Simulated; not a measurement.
# Calculations on BH2O2F

Part 1: Relaxation

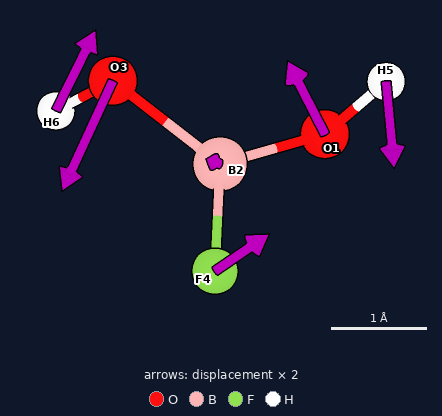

A relaxation of BH2O2F (coarse preliminary run). The starting structure is drawn; purple arrows show the displacements, 2 times their true length. The two geometries are superimposed by the best rigid fit.

The picture is a ball-and-stick view, seen from a free direction.

Method: RKS PBE-D4/def2-SVP.

Input file:
```yaml
crystal:
  periodic: [false, false, false]
  atoms:
    - {symbol: O, position_ang: [-0.892600, 0.900800, -0.126500]}
    - {symbol: B, position_ang: [-0.123300, -0.262800, -0.078300]}
    - {symbol: O, position_ang: [1.238300, -0.173900, 0.345700]}
    - {symbol: F, position_ang: [-0.609000, -1.526300, -0.453400]}
    - {symbol: H, position_ang: [-0.804300, 1.286900, -1.073300]}
    - {symbol: H, position_ang: [1.232900, -0.288700, 1.339500]}
basis:
  gaussian: {orbitals: def2-SVP}
hamiltonian: {xc: pbe, dispersion: d4}
relax: {f_tol: 0.03, max_steps: 250}
```

Question: Which element moves most?

Answer: Oxygen: up to 0.66 Å, against 0.49 Å for hydrogen.

Question: What happened in the run?

Answer: The optimiser took 11 steps. The atom that moves furthest after the best rigid fit is O3 (0.66 Å). Largest moves by element: O 0.66 Å, H 0.49 Å, F 0.37 Å, B 0.10 Å. Among the contacts that change: B2–O3 1.429 → 1.362 Å, B2–F4 1.405 → 1.346 Å, O1–H5 1.026 → 0.973 Å, O3–H6 1.000 → 0.973 Å. Among the angles between lasting bonds that change: B2–O3–H6 106.4° → 110.9°, B2–O1–H5 107.3° → 111.7°, O1–B2–F4 123.4° → 120.5°. Among other motions, groups turn about B2–O3 by about 90°, O1–B2 by about 90°. The run took about 23 core-seconds on a shared host.

Part 2: A change

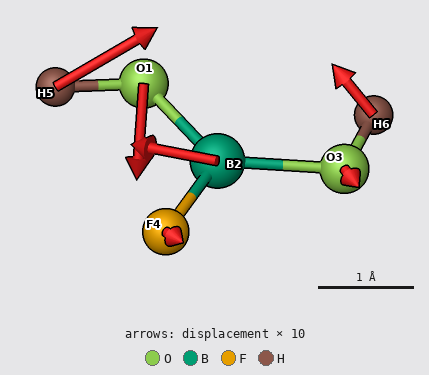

BH$_{2}$O$_{2}$F. The red arrows show how the atoms are displaced, magnified 10 times. A ball-and-stick model, seen from a free direction.

Computed with an electronic-structure code, RHF-CCSD(T), frozen core/def2-TZVPP.

Q: What was done to the structure, and with what result?

A: All atoms are moved at random (σ = 0.09 Å) from the PBE0-D4/def2-TZVP minimum. Energy change: +24.1 kcal/mol. The largest force is 11 eV/Å, on B2. The forces point partly back along the displacements (cosine −0.65). At other levels of theory the same distortion costs 24.2 kcal/mol (RKS PBE-D4/def2-TZVPP), 23.7 kcal/mol (RKS r2SCAN-D4/def2-TZVPP), 23.7 kcal/mol (RKS PBE0-D4/def2-TZVPP), 23.9 kcal/mol (RKS wB97M-V/def2-TZVPP). Some distances before and after: O1–B2 1.360 → 1.224 Å, B2–O3 1.352 → 1.454 Å, O1–H5 0.960 → 0.868 Å, O3–H6 0.960 → 0.999 Å. Bond angles that change, for instance: O3–B2–F4 117.9° → 109.3°, B2–O3–H6 112.5° → 104.5°.

Part 3: Distortion

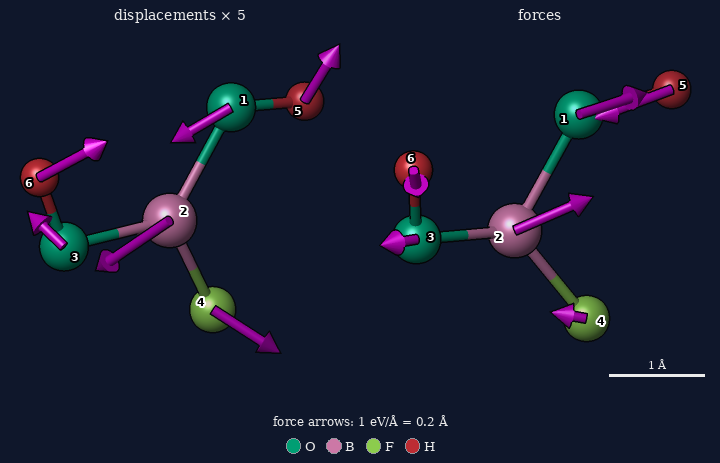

Left: BH2O2F, with purple arrows for the displacements applied to it. Right: the displaced structure with the computed forces. Style: ball-and-stick. Shown at a tilt.

All numbers below come from RKS PBE-D4/def2-TZVPP.

Question: Describe the distortion and the response.

Answer: All atoms are moved at random (σ = 0.12 Å) from the PBE0-D4/def2-TZVP minimum. It costs 1.227 eV. The largest force is 4.8 eV/Å, on H5. The forces point partly back along the displacements (cosine −0.63). At other levels of theory the same distortion costs 1.389 eV (RKS r2SCAN-D4/def2-TZVPP), 1.439 eV (RKS PBE0-D4/def2-TZVPP), 1.402 eV (RKS wB97M-V/def2-TZVPP), 1.434 eV (RHF-CCSD(T), frozen core/def2-TZVPP). Near-neighbour distances before and after: O1–H5 0.960 → 1.136 Å, O3–H6 0.960 → 1.026 Å, O1–B2 1.360 → 1.423 Å, B2–F4 1.333 → 1.384 Å. Bond angles that change, for instance: O3–B2–F4 117.9° → 134.0°, O1–B2–O3 121.6° → 107.8°.
